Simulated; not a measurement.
P$_{4}$: geometry relaxation

- system: P$_{4}$
- method: MP2/pcseg-1, RHF

The atoms were displaced at random from an optimised geometry. Figures and captions count atoms from 1; the log counts them from 0 in places.

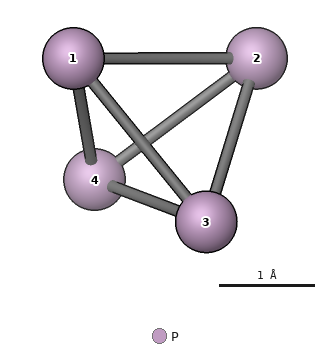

The structure as given in the input (ball-and-stick view, seen at a tilt; atoms are numbered from 1 in the order of the input). Bond lengths as drawn: P–P 2.06 to 2.26 Å.

### Input
```yaml
crystal:
  periodic: [false, false, false]
  atoms:
    - symbol: P
      position_ang: [-0.732439, -0.021283, 1.110725]
    - symbol: P
      position_ang: [1.371322, 0.008658, 0.285537]
    - symbol: P
      position_ang: [-0.211181, -0.992850, -0.812552]
    - symbol: P
      position_ang: [-0.314923, 1.055660, -0.594522]
basis:
  gaussian:
    orbitals: pcseg-1.json
correlation:
  method: mp2
relax: {}
```

Run as:
```bash
dft run run.yaml --threads 1 --pin off --max-ram 2610MiB --events-out events.jsonl --progress --plain --runs-dir runs
```

### What the program printed
```
The last accepted step is kept in runs//last_step.txt (removed where the run ends without a failure and the disk answers)
Functional definition: HF
  name "HF"
  exchange = exact_x
  correlation = 0
these checks for a lower state are left out or cut short: cluster_reference
729 factors; integrals over basis functions are off by at most 2.1e-4 eV
mean field evaluation 1: about -37083.2914 eV, gradient 8.8e0 eV
mean field evaluation 2: about -37084.2163 eV, gradient 1.1e1 eV
mean field evaluation 4: about -37084.9567 eV, gradient 2.0e0 eV
mean field evaluation 8: about -37085.0035 eV, gradient 1.8e-1 eV
mean field -37085.00369670 eV, -1362.8487487353 hartree, gradient 5.0e-6 eV, S^2 0.000000; 0 other end points of the search recorded, 0 dependent functions left out
20 core orbitals not correlated: weight in the atoms' cores, before any rotation towards them, 1.000 or more for the frozen orbitals, at most 0.000 for the correlated occupied ones
reference -37085.00369670 eV, -1362.8487487353 hartree; 10, 10 occupied and 42, 42 virtual orbitals, 729 factors
second order -11.93562334 eV of doubles, -0.00000000 eV of singles
the calculation of the forces begins
mean field evaluation 16: about -37083.8050 eV, gradient 3.5e0 eV
relax step   1: F+E_penalty+E_count = -37096.93932004 eV  Δ(F+E_penalty+E_count) = +0.000e0 eV  max|allowed force component| = 3.978e0 eV/Å  Δτ_max = 0.0000 Å  (63 SCF iters, accepted)
these checks for a lower state are left out or cut short: starts, cluster_reference, orbital_swaps, neighbouring_geometries, increment
729 factors; integrals over basis functions are off by at most 2.8e-4 eV
mean field -37085.27942989 eV, -1362.8588817432 hartree, gradient 2.6e-6 eV, S^2 0.000000; 0 other end points of the search recorded, 0 dependent functions left out
20 core orbitals not correlated: weight in the atoms' cores, before any rotation towards them, 1.000 or more for the frozen orbitals, at most 0.000 for the correlated occupied ones
reference -37085.27942989 eV, -1362.8588817432 hartree; 10, 10 occupied and 42, 42 virtual orbitals, 729 factors
second order -12.01776656 eV of doubles, -0.00000000 eV of singles
the calculation of the forces begins
relax step   2: F+E_penalty+E_count = -37097.29719645 eV  Δ(F+E_penalty+E_count) = -3.579e-1 eV  max|allowed force component| = 4.479e-1 eV/Å  Δτ_max = 0.0996 Å  (59 SCF iters, accepted)
these checks for a lower state are left out or cut short: starts, cluster_reference, orbital_swaps, neighbouring_geometries, increment
729 factors; integrals over basis functions are off by at most 2.9e-4 eV
mean field evaluation 32: about -37084.2316 eV, gradient 4.7e-2 eV
mean field -37085.26417252 eV, -1362.8583210451 hartree, gradient 2.6e-6 eV, S^2 0.000000; 0 other end points of the search recorded, 0 dependent functions left out
20 core orbitals not correlated: weight in the atoms' cores, before any rotation towards them, 1.000 or more for the frozen orbitals, at most 0.000 for the correlated occupied ones
reference -37085.26417252 eV, -1362.8583210451 hartree; 10, 10 occupied and 42, 42 virtual orbitals, 729 factors
second order -12.04130125 eV of doubles, -0.00000000 eV of singles
the calculation of the forces begins
relax step   3: F+E_penalty+E_count = -37097.30547377 eV  Δ(F+E_penalty+E_count) = -8.277e-3 eV  max|allowed force component| = 8.338e-2 eV/Å  Δτ_max = 0.0190 Å  (59 SCF iters, accepted)
these checks for a lower state are left out or cut short: starts, cluster_reference, orbital_swaps, neighbouring_geometries, increment
729 factors; integrals over basis functions are off by at most 2.9e-4 eV
mean field -37085.27272140 eV, -1362.8586352109 hartree, gradient 2.7e-6 eV, S^2 0.000000; 0 other end points of the search recorded, 0 dependent functions left out
20 core orbitals not correlated: weight in the atoms' cores, before any rotation towards them, 1.000 or more for the frozen orbitals, at most 0.000 for the correlated occupied ones
reference -37085.27272140 eV, -1362.8586352109 hartree; 10, 10 occupied and 42, 42 virtual orbitals, 729 factors
second order -12.03309978 eV of doubles, -0.00000000 eV of singles
the calculation of the forces begins
relax step   4: F+E_penalty+E_count = -37097.30582119 eV  Δ(F+E_penalty+E_count) = -3.474e-4 eV  max|allowed force component| = 3.156e-3 eV/Å  Δτ_max = 0.0022 Å  (56 SCF iters, accepted)
these checks for a lower state are left out or cut short: cluster_reference
729 factors; integrals over basis functions are off by at most 2.9e-4 eV
mean field evaluation 64: about -37085.2727 eV, gradient 2.1e-6 eV
```

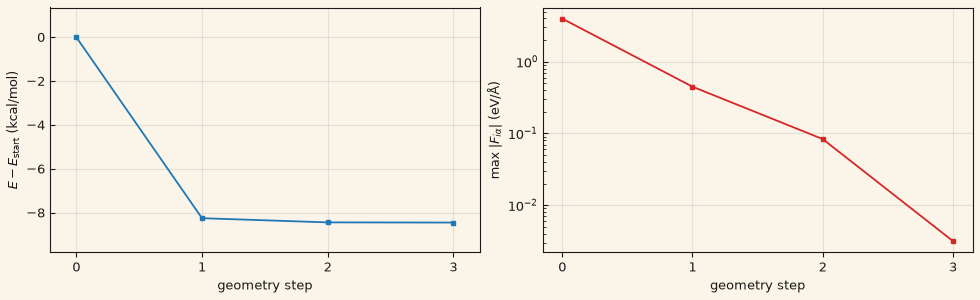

Progress of the relaxation, step by step (the first geometry is step 0 here and step 1 in the log).

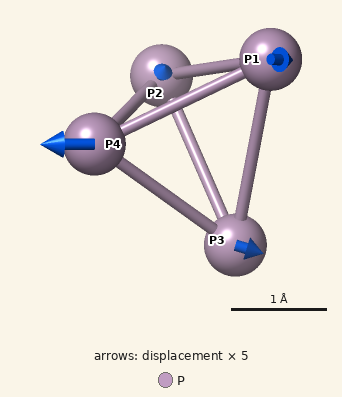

The starting structure with the displacements as blue arrows, magnified 5 times (ball-and-stick view, seen at an oblique angle). The two geometries are laid on each other by the best rigid fit. After 3 geometry steps the energy has fallen by 8.45 kcal/mol. The largest force component goes from 4 to 0.0032 eV/Å. P4 moves most after the best rigid fit: 0.12 Å. Among the contacts that change: P1–P4 2.060 → 2.207 Å, P1–P2 2.260 → 2.207 Å, P2–P3 2.171 → 2.207 Å, P1–P3 2.217 → 2.207 Å. Among the angles that change: P1–P2–P4 55.4° → 60.0°, P1–P4–P2 64.5° → 60.0°, P1–P3–P4 57.4° → 60.0°. (Atoms are counted from 1 in the order of the input.)

```
mean field -37085.27272140 eV, -1362.8586352109 hartree, gradient 2.6e-6 eV, S^2 0.000000; 1 other end points of the search recorded, 0 dependent functions left out
20 core orbitals not correlated: weight in the atoms' cores, before any rotation towards them, 1.000 or more for the frozen orbitals, at most 0.000 for the correlated occupied ones
reference -37085.27272140 eV, -1362.8586352109 hartree; 10, 10 occupied and 42, 42 virtual orbitals, 729 factors
second order -12.03309979 eV of doubles, -0.00000000 eV of singles
the calculation of the forces begins
Total energy: -37097.30582119 eV, -1363.3008434717 hartree
Atom 0 at    -0.702417    -0.081178     1.130705 Å, force    -0.001120    -0.000124     0.002800 eV/Å
Atom 1 at     1.343480     0.025365     0.308752 Å, force     0.003156    -0.000057     0.001500 eV/Å
Atom 2 at    -0.236139    -1.047915    -0.798110 Å, force    -0.000907    -0.002582    -0.002383 eV/Å
Atom 3 at    -0.292145     1.153913    -0.652159 Å, force    -0.001130     0.002764    -0.001916 eV/Å
Dipole moment:     0.000001     0.000000    -0.000004 e Å
Checks for a lower state left out: cluster_reference
```

### Trajectory as extended XYZ (Å, eV, eV/Å), 4 frames, from step=1 to step=4
```
4
Properties=species:S:1:pos:R:3:forces:R:3 step=1 energy=-37096.93932
P    -0.7324   -0.0213    1.1107    0.1487  -1.5078   1.6463
P     1.3713    0.0087    0.2855    0.0476   0.0665   0.6408
P    -0.2112   -0.9929   -0.8126   -0.3360  -2.5371  -0.2365
P    -0.3149    1.0557   -0.5945    0.1397   3.9784  -2.0507
4
Properties=species:S:1:pos:R:3:forces:R:3 step=2 energy=-37097.29720
P    -0.7137   -0.0735    1.1295    0.1835  -0.1487   0.0888
P     1.3493    0.0232    0.2990   -0.0382   0.0055   0.2112
P    -0.2299   -1.0399   -0.7972   -0.1066  -0.3047  -0.0609
P    -0.2929    1.1403   -0.6421   -0.0387   0.4479  -0.2391
4
Properties=species:S:1:pos:R:3:forces:R:3 step=3 energy=-37097.30547
P    -0.7034   -0.0813    1.1325    0.0455   0.0065  -0.0745
P     1.3454    0.0252    0.3093   -0.0834   0.0020  -0.0212
P    -0.2365   -1.0494   -0.7994    0.0152   0.0671   0.0510
P    -0.2928    1.1557   -0.6533    0.0226  -0.0755   0.0447
4
Properties=species:S:1:pos:R:3:forces:R:3 step=4 energy=-37097.30582
P    -0.7024   -0.0812    1.1307   -0.0011  -0.0001   0.0028
P     1.3435    0.0254    0.3088    0.0032  -0.0001   0.0015
P    -0.2361   -1.0479   -0.7981   -0.0009  -0.0026  -0.0024
P    -0.2921    1.1539   -0.6522   -0.0011   0.0028  -0.0019
```

### Results in brief

- outcome: converged
- total energy: −1363.300843 hartree
- SCF energy: −1362.858635 hartree
- MP2 energy: −1363.300843 hartree
- correlation energy: −0.442208 hartree
- basis functions: 72
- largest force: 0.004 eV/Å
- SCF solution under orbital rotations: stable
- hardware: 1 thread of Arm Neoverse V1, 24 GiB of memory available, shared host
- wall time: 11 s
- peak memory: 0.15 GiB
